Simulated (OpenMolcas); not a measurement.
Single-point calculation of BF (part 3 of 4)

Continued. System: BF (13768-60-0), SMILES [B]F. Method: PBEsol/aug-cc-pVTZ, RKS, PCM solvent dimethylsulfoxide (OpenMolcas 26.06). The geometry comes from this level: GFN2-xTB.

Geometry of the input (Å):
```
B  0.0000  0.0000  0.0000
F  0.0000  0.0000  1.2444
```

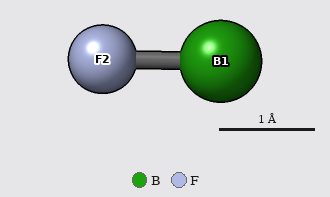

*The structure (ball-and-stick view, seen at a tilt; atoms are numbered from 1 in the order of the input).*

The program's output, continued:
```
        1 B1     1s        -0.0197    0.0000   -0.0000   -0.0173   -0.0238   -0.0000   -0.0000   -0.0000   -0.0000    0.0000
        2 B1     2s         0.2228   -0.0000    0.0000   -0.0333   -0.3433   -0.0000   -0.0002   -0.0000   -0.0000    0.0000
        3 B1     *s         0.0090   -0.0000    0.0000   -0.0261   -0.0223   -0.0000   -0.0001   -0.0000   -0.0000   -0.0000
        4 B1     *s        -0.9309    0.0002   -0.0000   -1.9770   -7.9959   -0.0000   -0.0142   -0.0004   -0.0000    0.0002
        5 B1     *s        -1.3537    0.0002   -0.0000   -0.6896    0.5201    0.0000   -0.0007    0.0000    0.0000    0.0001
        6 B1     2px        0.0000    0.3038   -0.3038   -0.0000   -0.0000   -0.0000    0.0000    0.1003    0.1007    0.3493
        7 B1     *px       -0.0000   -0.0329    0.0330   -0.0000    0.0000    0.0000    0.0000   -0.1126   -0.1125    0.1727
        8 B1     *px        0.0000    0.0702   -0.0705    0.0000    0.0000   -0.0001   -0.0001    0.2104    0.2101    0.9493
        9 B1     *px       -0.0001   -0.7864    0.7865   -0.0000    0.0000    0.0000    0.0001   -0.0510   -0.0506    0.6154
       10 B1     2py       -0.0000   -0.3038   -0.3038    0.0000    0.0000   -0.0000   -0.0000   -0.1003    0.1007   -0.3493
       11 B1     *py        0.0000    0.0329    0.0330    0.0000   -0.0000    0.0000   -0.0000    0.1126   -0.1125   -0.1727
       12 B1     *py       -0.0000   -0.0702   -0.0705   -0.0000   -0.0000   -0.0001    0.0001   -0.2104    0.2101   -0.9493
       13 B1     *py        0.0001    0.7864    0.7865    0.0000   -0.0000    0.0000   -0.0001    0.0510   -0.0506   -0.6154
       14 B1     2pz       -0.1789    0.0000   -0.0000    0.1565   -0.0626   -0.0000    0.0004   -0.0000   -0.0000   -0.0000
       15 B1     *pz       -0.1065    0.0000   -0.0000   -0.2333   -0.7031   -0.0000   -0.0015   -0.0000   -0.0000    0.0000
       16 B1     *pz       -0.8683    0.0001   -0.0000   -0.9920   -3.7765   -0.0000   -0.0065   -0.0002   -0.0000    0.0002
       17 B1     *pz        0.7317   -0.0000    0.0000   -0.5228    1.1646    0.0000   -0.0002    0.0000    0.0000   -0.0000
       18 B1     *d2-       0.0000    0.0000   -0.0000   -0.0001   -0.0000    0.0000    0.0352    0.0000   -0.0000   -0.0000
       19 B1     *d2-      -0.0000   -0.0000   -0.0000   -0.0001    0.0001   -0.0000   -0.0246   -0.0000    0.0000    0.0000
       20 B1     *d2-       0.0002    0.0000    0.0000   -0.0026   -0.0010    0.0000    1.0000    0.0002   -0.0000   -0.0000
       21 B1     *d1-      -0.0000    0.0000    0.0000    0.0000    0.0000   -0.0000    0.0000   -0.0020    0.0020   -0.0178
       22 B1     *d1-      -0.0000    0.0021    0.0022    0.0000   -0.0000    0.0000   -0.0000    0.1306   -0.1307   -0.1713
       23 B1     *d1-      -0.0000    0.0613    0.0612    0.0000    0.0000   -0.0003    0.0002   -0.8517    0.8520   -1.1549
       24 B1     *d0       -0.0089    0.0000    0.0000   -0.0475   -0.0079   -0.0000   -0.0002   -0.0000    0.0000   -0.0000
       25 B1     *d0       -0.1086    0.0000   -0.0000   -0.1664   -0.3981   -0.0000   -0.0008   -0.0000   -0.0000    0.0000
       26 B1     *d0       -0.2284    0.0000   -0.0000   -1.2444   -0.5454   -0.0000   -0.0040   -0.0001    0.0000    0.0001
       27 B1     *d1+       0.0000   -0.0000    0.0000   -0.0000   -0.0000   -0.0000   -0.0000    0.0020    0.0020    0.0178
       28 B1     *d1+       0.0000   -0.0021    0.0022   -0.0000    0.0000    0.0000    0.0000   -0.1306   -0.1307    0.1713
       29 B1     *d1+       0.0000   -0.0613    0.0612   -0.0000   -0.0000   -0.0003   -0.0002    0.8517    0.8520    1.1549
       30 B1     *d2+      -0.0000    0.0000    0.0000   -0.0000   -0.0000    0.0352   -0.0000   -0.0000    0.0000    0.0000
       31 B1     *d2+      -0.0000    0.0000   -0.0000    0.0000    0.0000   -0.0246    0.0000    0.0000   -0.0000   -0.0000
       32 B1     *d2+      -0.0000   -0.0000    0.0000   -0.0000   -0.0000    1.0000   -0.0000   -0.0000    0.0003    0.0000
       33 B1     *f3-      -0.0000   -0.0000    0.0000    0.0000    0.0000    0.0000    0.0000    0.0000    0.0000   -0.0000
       34 B1     *f3-       0.0000    0.0000   -0.0000   -0.0000    0.0000   -0.0000   -0.0000   -0.0001   -0.0001    0.0000
       35 B1     *f2-      -0.0000   -0.0000   -0.0000    0.0000    0.0000   -0.0000   -0.0023    0.0000    0.0000   -0.0000
       36 B1     *f2-       0.0000    0.0000    0.0000   -0.0002    0.0000    0.0000    0.0030   -0.0000    0.0000    0.0000
       37 B1     *f1-       0.0000   -0.0005   -0.0005   -0.0000   -0.0000    0.0000   -0.0000    0.0253   -0.0253   -0.0063
       38 B1     *f1-      -0.0000    0.0069    0.0069    0.0000   -0.0000   -0.0000   -0.0000    0.0063   -0.0062   -0.1178
       39 B1     *f0       -0.0025    0.0000    0.0000   -0.0021   -0.0272   -0.0000   -0.0001   -0.0000   -0.0000    0.0000
       40 B1     *f0       -0.0277    0.0000   -0.0000   -0.0680   -0.0741   -0.0000   -0.0001   -0.0000   -0.0000    0.0000
       41 B1     *f1+      -0.0000    0.0005   -0.0005    0.0000    0.0000    0.0000    0.0000   -0.0253   -0.0253    0.0063
       42 B1     *f1+       0.0000   -0.0069    0.0069   -0.0000    0.0000   -0.0000    0.0000   -0.0063   -0.0062    0.1178
       43 B1     *f2+       0.0000    0.0000    0.0000    0.0000    0.0000   -0.0023    0.0000    0.0000   -0.0000    0.0000
       44 B1     *f2+      -0.0000   -0.0000   -0.0000   -0.0000   -0.0000    0.0030   -0.0000    0.0000   -0.0000   -0.0000
       45 B1     *f3+      -0.0000   -0.0000   -0.0000    0.0000    0.0000   -0.0000    0.0000    0.0000   -0.0000   -0.0000
       46 B1     *f3+       0.0000    0.0000    0.0000   -0.0000    0.0000    0.0000   -0.0000   -0.0001    0.0001    0.0000
       47 F2     1s        -0.0008   -0.0000    0.0000   -0.0084   -0.0083   -0.0000   -0.0000   -0.0000    0.0000   -0.0000
       48 F2     2s        -0.0202   -0.0000    0.0000   -0.1337    0.1798    0.0000   -0.0003    0.0000    0.0000   -0.0000
       49 F2     *s        -0.0020   -0.0000    0.0000   -0.0044    0.0095    0.0000   -0.0000    0.0000    0.0000    0.0000
       50 F2     *s         0.0879   -0.0000    0.0000    0.0818    0.8623    0.0000    0.0011    0.0000    0.0000   -0.0000
       51 F2     *s         1.8372   -0.0003    0.0000    3.2691    7.2312    0.0000    0.0164    0.0004    0.0000   -0.0003
       52 F2     2px       -0.0000   -0.0391    0.0391    0.0000    0.0000    0.0001    0.0000   -0.1684   -0.1684    0.0617
       53 F2     *px        0.0000    0.0035   -0.0035   -0.0000   -0.0000   -0.0000   -0.0000    0.0031    0.0031   -0.0020
       54 F2     *px       -0.0000   -0.0156    0.0156    0.0000   -0.0000    0.0000   -0.0000    0.0728    0.0729   -0.1188
       55 F2     *px       -0.0000    0.0333   -0.0332   -0.0000   -0.0000    0.0001    0.0000   -0.1762   -0.1767   -2.3831
       56 F2     2py        0.0000    0.0391    0.0391   -0.0000   -0.0000    0.0001   -0.0000    0.1684   -0.1684   -0.0617
       57 F2     *py       -0.0000   -0.0035   -0.0035    0.0000    0.0000   -0.0000    0.0000   -0.0031    0.0031    0.0020
       58 F2     *py        0.0000    0.0156    0.0156   -0.0000    0.0000    0.0000    0.0000   -0.0728    0.0729    0.1188
       59 F2     *py        0.0000   -0.0333   -0.0332    0.0000    0.0000    0.0001   -0.0000    0.1762   -0.1767    2.3831
       60 F2     2pz        0.0656   -0.0000    0.0000    0.1843   -0.0029    0.0000    0.0005    0.0000   -0.0000    0.0000
       61 F2     *pz        0.0047   -0.0000    0.0000    0.0125   -0.0119   -0.0000    0.0000    0.0000    0.0000   -0.0000
       62 F2     *pz       -0.1301    0.0000   -0.0000   -0.2289   -0.5481   -0.0000   -0.0014   -0.0000   -0.0000    0.0000
       63 F2     *pz       -0.3365    0.0000   -0.0000   -0.2104   -2.7718   -0.0000   -0.0031   -0.0001   -0.0000   -0.0000
       64 F2     *d2-      -0.0000    0.0000   -0.0000   -0.0000   -0.0000    0.0000    0.0017    0.0000   -0.0000   -0.0000
       65 F2     *d2-       0.0000    0.0000    0.0000   -0.0000   -0.0000    0.0000    0.0095    0.0000   -0.0000   -0.0000
       66 F2     *d2-      -0.0000    0.0000   -0.0000    0.0000   -0.0000    0.0000    0.0264    0.0000   -0.0000   -0.0000
       67 F2     *d1-       0.0000    0.0015    0.0015   -0.0000    0.0000   -0.0000    0.0000   -0.0003    0.0003    0.0014
       68 F2     *d1-       0.0000    0.0054    0.0054    0.0000    0.0000   -0.0000    0.0000   -0.0009    0.0009    0.0256
       69 F2     *d1-       0.0000    0.0141    0.0141   -0.0000   -0.0000    0.0000   -0.0000    0.0713   -0.0713   -0.1045
       70 F2     *d0       -0.0001    0.0000    0.0000   -0.0017   -0.0027   -0.0000   -0.0000   -0.0000   -0.0000    0.0000
       71 F2     *d0        0.0033   -0.0000   -0.0000    0.0022    0.0101   -0.0000    0.0000    0.0000   -0.0000   -0.0000
       72 F2     *d0        0.0253   -0.0000    0.0000    0.0310    0.0745    0.0000    0.0001    0.0000    0.0000    0.0000
       73 F2     *d1+      -0.0000   -0.0015    0.0015    0.0000   -0.0000   -0.0000   -0.0000    0.0003    0.0003   -0.0014
       74 F2     *d1+      -0.0000   -0.0054    0.0054   -0.0000   -0.0000   -0.0000   -0.0000    0.0009    0.0009   -0.0256
       75 F2     *d1+      -0.0000   -0.0141    0.0141    0.0000    0.0000    0.0000    0.0000   -0.0713   -0.0713    0.1045
       76 F2     *d2+       0.0000   -0.0000    0.0000   -0.0000   -0.0000    0.0017   -0.0000   -0.0000    0.0000    0.0000
       77 F2     *d2+      -0.0000   -0.0000   -0.0000    0.0000    0.0000    0.0095   -0.0000   -0.0000    0.0000    0.0000
       78 F2     *d2+       0.0000   -0.0000    0.0000    0.0000   -0.0000    0.0265   -0.0000   -0.0000    0.0000    0.0000
       79 F2     *f3-       0.0000    0.0000   -0.0000   -0.0000   -0.0000   -0.0000   -0.0000   -0.0000    0.0000    0.0000
       80 F2     *f3-      -0.0000   -0.0000    0.0000    0.0000    0.0000    0.0000    0.0000    0.0000   -0.0000   -0.0000
       81 F2     *f2-      -0.0000    0.0000    0.0000    0.0000   -0.0000    0.0000    0.0007    0.0000   -0.0000   -0.0000
       82 F2     *f2-      -0.0000   -0.0000   -0.0000    0.0000    0.0000   -0.0000   -0.0049   -0.0000    0.0000    0.0000
       83 F2     *f1-      -0.0000   -0.0002   -0.0002   -0.0000   -0.0000    0.0000   -0.0000    0.0023   -0.0023   -0.0031
       84 F2     *f1-      -0.0000   -0.0022   -0.0022    0.0000    0.0000   -0.0000    0.0000   -0.0110    0.0110    0.0093
       85 F2     *f0        0.0005   -0.0000    0.0000    0.0012   -0.0006   -0.0000    0.0000    0.0000    0.0000    0.0000
       86 F2     *f0       -0.0023    0.0000   -0.0000   -0.0039   -0.0062   -0.0000   -0.0000   -0.0000   -0.0000   -0.0000
       87 F2     *f1+       0.0000    0.0002   -0.0002    0.0000    0.0000    0.0000    0.0000   -0.0023   -0.0023    0.0031
       88 F2     *f1+       0.0000    0.0022   -0.0022   -0.0000   -0.0000   -0.0000   -0.0000    0.0110    0.0110   -0.0093
       89 F2     *f2+       0.0000   -0.0000    0.0000    0.0000    0.0000    0.0007   -0.0000   -0.0000    0.0000    0.0000
       90 F2     *f2+      -0.0000    0.0000    0.0000   -0.0000   -0.0000   -0.0049    0.0000    0.0000   -0.0000   -0.0000
       91 F2     *f3+       0.0000    0.0000    0.0000   -0.0000   -0.0000    0.0000   -0.0000   -0.0000   -0.0000    0.0000
       92 F2     *f3+      -0.0000   -0.0000   -0.0000    0.0000    0.0000   -0.0000    0.0000    0.0000    0.0000   -0.0000

          Orbital           21        22        23        24        25        26
          Energy            0.1903    0.2364    0.2781    0.2925    0.2926    0.3872
          Occ. No.          0.0000    0.0000    0.0000    0.0000    0.0000    0.0000

        1 B1     1s        -0.0000    0.0200   -0.1268   -0.0000   -0.0000   -0.1058
        2 B1     2s        -0.0000   -0.1113   -0.8272   -0.0000   -0.0000   -0.6296
        3 B1     *s        -0.0000    0.1027   -0.0323    0.0000   -0.0000   -0.1683
        4 B1     *s         0.0000   -1.5410   -5.5875    0.0002   -0.0000   -5.3001
        5 B1     *s         0.0000   -1.8028   -1.1380    0.0000   -0.0000   -0.1502
        6 B1     2px       -0.3491   -0.0000    0.0000   -0.4907    0.4907   -0.0000
        7 B1     *px       -0.1728    0.0000   -0.0000   -0.1841    0.1844    0.0000
        8 B1     *px       -0.9502    0.0001   -0.0001    2.9920   -2.9920    0.0001
        9 B1     *px       -0.6154    0.0000    0.0000   -0.0945    0.0946   -0.0000
       10 B1     2py       -0.3491    0.0000   -0.0000    0.4907    0.4907    0.0000
       11 B1     *py       -0.1728   -0.0000    0.0000    0.1841    0.1844   -0.0000
       12 B1     *py       -0.9502   -0.0001    0.0001   -2.9920   -2.9920   -0.0001
       13 B1     *py       -0.6154   -0.0000   -0.0000    0.0945    0.0946    0.0000
       14 B1     2pz       -0.0000    0.1053    0.5809    0.0000    0.0000   -0.9346
       15 B1     *pz        0.0000   -0.2654   -0.0315    0.0001   -0.0000   -0.5714
       16 B1     *pz        0.0000   -4.3209   -3.9685    0.0001   -0.0000   -0.8816
       17 B1     *pz        0.0000   -0.4049    0.4430    0.0000    0.0000   -0.0674
       18 B1     *d2-      -0.0000   -0.0000    0.0000    0.0000    0.0000    0.0000
       19 B1     *d2-       0.0000    0.0001   -0.0003   -0.0000   -0.0000    0.0004
       20 B1     *d2-      -0.0000   -0.0002    0.0003    0.0000    0.0000   -0.0002
       21 B1     *d1-      -0.0178   -0.0000   -0.0000    0.0050    0.0051   -0.0000
       22 B1     *d1-      -0.1716   -0.0000    0.0000   -0.2710   -0.2706   -0.0000
       23 B1     *d1-      -1.1549   -0.0001    0.0000   -1.1868   -1.1870   -0.0000
       24 B1     *d0        0.0000    0.0256    0.0268    0.0000   -0.0000    0.0239
       25 B1     *d0        0.0000   -0.4320   -0.3198    0.0000   -0.0000    0.6057
       26 B1     *d0        0.0000   -2.2939   -0.0559    0.0001    0.0000   -0.3465
       27 B1     *d1+      -0.0178    0.0000    0.0000   -0.0050    0.0051    0.0000
       28 B1     *d1+      -0.1716    0.0000   -0.0000    0.2710   -0.2706    0.0000
       29 B1     *d1+      -1.1549    0.0001   -0.0000    1.1868   -1.1870    0.0000
       30 B1     *d2+       0.0000   -0.0000   -0.0000   -0.0000   -0.0000   -0.0000
       31 B1     *d2+      -0.0000    0.0000    0.0000    0.0000    0.0000    0.0000
       32 B1     *d2+       0.0000    0.0000    0.0000   -0.0000   -0.0000   -0.0000
       33 B1     *f3-       0.0000   -0.0000    0.0000    0.0000   -0.0000    0.0000
       34 B1     *f3-      -0.0001    0.0000   -0.0000   -0.0002    0.0002    0.0000
       35 B1     *f2-      -0.0000   -0.0000    0.0000   -0.0000    0.0000    0.0000
       36 B1     *f2-       0.0000    0.0001   -0.0002   -0.0000   -0.0000    0.0000
       37 B1     *f1-      -0.0064   -0.0000    0.0000   -0.0093   -0.0092   -0.0000
       38 B1     *f1-      -0.1179   -0.0000    0.0000   -0.1596   -0.1597   -0.0000
       39 B1     *f0        0.0000   -0.0100    0.0135   -0.0000   -0.0000    0.0711
       40 B1     *f0        0.0000   -0.2895   -0.0789    0.0000    0.0000   -0.0141
       41 B1     *f1+      -0.0064    0.0000   -0.0000    0.0093   -0.0092    0.0000
       42 B1     *f1+      -0.1179    0.0000   -0.0000    0.1596   -0.1597    0.0000
       43 B1     *f2+       0.0000    0.0000    0.0000   -0.0000   -0.0000    0.0000
       44 B1     *f2+      -0.0000   -0.0000   -0.0000    0.0000    0.0000   -0.0000
       45 B1     *f3+      -0.0000   -0.0000    0.0000    0.0000    0.0000    0.0000
       46 B1     *f3+       0.0001    0.0000   -0.0000   -0.0002   -0.0002    0.0000
       47 F2     1s         0.0000   -0.0110    0.0175    0.0000    0.0000    0.0142
       48 F2     2s         0.0000    0.0279   -0.2000   -0.0000   -0.0000    0.0799
       49 F2     *s        -0.0000    0.0047   -0.0225   -0.0000   -0.0000   -0.0075
       50 F2     *s        -0.0000    0.8983   -0.6410   -0.0001   -0.0000   -0.6690
       51 F2     *s        -0.0000    4.9936    8.5583   -0.0003    0.0000    6.4700
       52 F2     2px       -0.0618    0.0000   -0.0000    0.0791   -0.0790   -0.0000
       53 F2     *px        0.0020   -0.0000   -0.0000    0.0223   -0.0223    0.0000
       54 F2     *px        0.1191   -0.0000    0.0000   -0.2426    0.2424   -0.0000
       55 F2     *px        2.3838   -0.0001    0.0001   -2.5363    2.5358   -0.0001
       56 F2     2py       -0.0618   -0.0000    0.0000   -0.0791   -0.0790    0.0000
       57 F2     *py        0.0020    0.0000    0.0000   -0.0223   -0.0223   -0.0000
       58 F2     *py        0.1191    0.0000   -0.0000    0.2426    0.2424    0.0000
       59 F2     *py        2.3838    0.0001   -0.0001    2.5363    2.5358    0.0001
       60 F2     2pz       -0.0000   -0.2268    0.0001    0.0000    0.0000   -0.4963
       61 F2     *pz        0.0000   -0.0192    0.0540   -0.0000    0.0000    0.0825
       62 F2     *pz        0.0000   -0.2235   -0.2167    0.0000   -0.0000   -0.5898
       63 F2     *pz       -0.0000    2.5981   -2.2017   -0.0001   -0.0000   -1.9293
       64 F2     *d2-      -0.0000    0.0000   -0.0000    0.0000   -0.0000    0.0000
```

Timing: the OpenMolcas run behind this (2 atoms in its input) took 11 s (wall time) on one thread of Arm Neoverse N1. Launch command: `pymolcas job.inp > job.log`. The host was shared with other jobs, which can slow a run.
